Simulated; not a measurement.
## Electronic structure of C in real space

Input

```
crystal:
  lattice:
    - [12.305, 0.0, 0.0]
    - [6.1525, 10.6564425936, 0.0]
    - [0.0, 0.0, 16.0]
  atoms:
    - { symbol: C, position: [0.0, 0.0, 0.5] }
    - { symbol: C, position: [0.0, 0.2, 0.5] }
    - { symbol: C, position: [0.0, 0.4, 0.5] }
    - { symbol: C, position: [0.0, 0.6, 0.5] }
    - { symbol: C, position: [0.0, 0.8, 0.5] }
    - { symbol: C, position: [0.2, 0.0, 0.5] }
    - { symbol: C, position: [0.2, 0.2, 0.5] }
    - { symbol: C, position: [0.2, 0.4, 0.5] }
    - { symbol: C, position: [0.2, 0.6, 0.5] }
    - { symbol: C, position: [0.2, 0.8, 0.5] }
    - { symbol: C, position: [0.4, 0.0, 0.5] }
    - { symbol: C, position: [0.4, 0.2, 0.5] }
    - { symbol: C, position: [0.4, 0.4, 0.5] }
    - { symbol: C, position: [0.4, 0.6, 0.5] }
    - { symbol: C, position: [0.4, 0.8, 0.5] }
    - { symbol: C, position: [0.6, 0.0, 0.5] }
    - { symbol: C, position: [0.6, 0.2, 0.5] }
    - { symbol: C, position: [0.6, 0.4, 0.5] }
    - { symbol: C, position: [0.6, 0.6, 0.5] }
    - { symbol: C, position: [0.6, 0.8, 0.5] }
    - { symbol: C, position: [0.8, 0.0, 0.5] }
    - { symbol: C, position: [0.8, 0.2, 0.5] }
    - { symbol: C, position: [0.8, 0.4, 0.5] }
    - { symbol: C, position: [0.8, 0.6, 0.5] }
    - { symbol: C, position: [0.8, 0.8, 0.5] }
    - { symbol: C, position: [0.0666666667, 0.0666666667, 0.5] }
    - { symbol: C, position: [0.0666666667, 0.2666666667, 0.5] }
    - { symbol: C, position: [0.0666666667, 0.4666666667, 0.5] }
    - { symbol: C, position: [0.0666666667, 0.6666666667, 0.5] }
    - { symbol: C, position: [0.0666666667, 0.8666666667, 0.5] }
    - { symbol: C, position: [0.2666666667, 0.0666666667, 0.5] }
    - { symbol: C, position: [0.2666666667, 0.2666666667, 0.5] }
    - { symbol: C, position: [0.2666666667, 0.4666666667, 0.5] }
    - { symbol: C, position: [0.2666666667, 0.6666666667, 0.5] }
    - { symbol: C, position: [0.2666666667, 0.8666666667, 0.5] }
    - { symbol: C, position: [0.4666666667, 0.0666666667, 0.5] }
    - { symbol: C, position: [0.4666666667, 0.2666666667, 0.5] }
    - { symbol: C, position: [0.4666666667, 0.4666666667, 0.5] }
    - { symbol: C, position: [0.4666666667, 0.6666666667, 0.5] }
    - { symbol: C, position: [0.4666666667, 0.8666666667, 0.5] }
    - { symbol: C, position: [0.6666666667, 0.0666666667, 0.5] }
    - { symbol: C, position: [0.6666666667, 0.2666666667, 0.5] }
    - { symbol: C, position: [0.6666666667, 0.4666666667, 0.5] }
    - { symbol: C, position: [0.6666666667, 0.6666666667, 0.5] }
    - { symbol: C, position: [0.6666666667, 0.8666666667, 0.5] }
    - { symbol: C, position: [0.8666666667, 0.0666666667, 0.5] }
    - { symbol: C, position: [0.8666666667, 0.2666666667, 0.5] }
    - { symbol: C, position: [0.8666666667, 0.4666666667, 0.5] }
    - { symbol: C, position: [0.8666666667, 0.6666666667, 0.5] }
    - { symbol: C, position: [0.8666666667, 0.8666666667, 0.5] }
scf:
  occupations: { method: gaussian, width: 0.05 }
output:
  forces: true
  stress: false
  core_levels: { shells: { C: "1s" }, counted_from: fermi_level }
  write_density: true
  write_potential: true
  elf: true
  volumetric_format: npy
hamiltonian:
  xc: pbe
kpoints:
  mp_grid: { grid: [6, 6, 1] }
efield:
  axis: 3
  dipole_correction: true
```

Run with:

```sh
dft run input.yaml --threads 8 --pin off --max-ram 20480MiB --backend cpu --events-out ev --progress --plain --runs-dir out
```

Method: DFT PBE, scalar-relativistic, plane waves, PAW.

The density is the valence pseudo-density of a PAW calculation; it isn't the true density close to the nuclei.

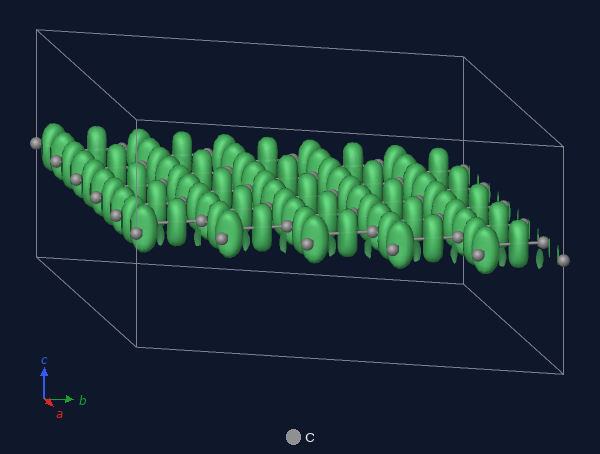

Figure 1. Isosurface of the electron localisation function at 0.8 (green), seen slightly off an axis. Core shells and regions of very low density are left out. Sticks mark near contacts.

### Describe the localisation domains.

The ELF exceeds this value in 75 regions between bonded C–C atoms, counted in one cell of 50 atoms. Counts are for one cell; the picture repeats the cell along the surface. Profiles from the grid: C–C (1.42 Å): the ELF peaks at about 0.95 between the atoms.

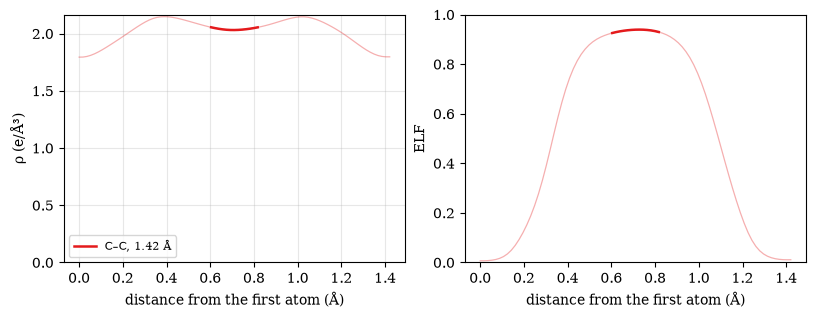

Figure 2. Valence electron density and ELF along straight lines between neighbouring atoms. Thin, pale parts lie inside the atomic spheres.

### What can be read from the curves?

C–C (1.42 Å): ρ is about 2 e/Å³ halfway; the ELF peaks at about 0.95 between the atoms.

### Does the calculation give a band gap?

It is metallic or semimetallic at this level of theory: no gap opens.

Cost: the PBE single point behind this (50 atoms in its input) took 1.8 min (wall time) on 8 threads of Arm Neoverse V1, with a peak memory of 8.3 GiB. The host was shared, and the program was a development build.
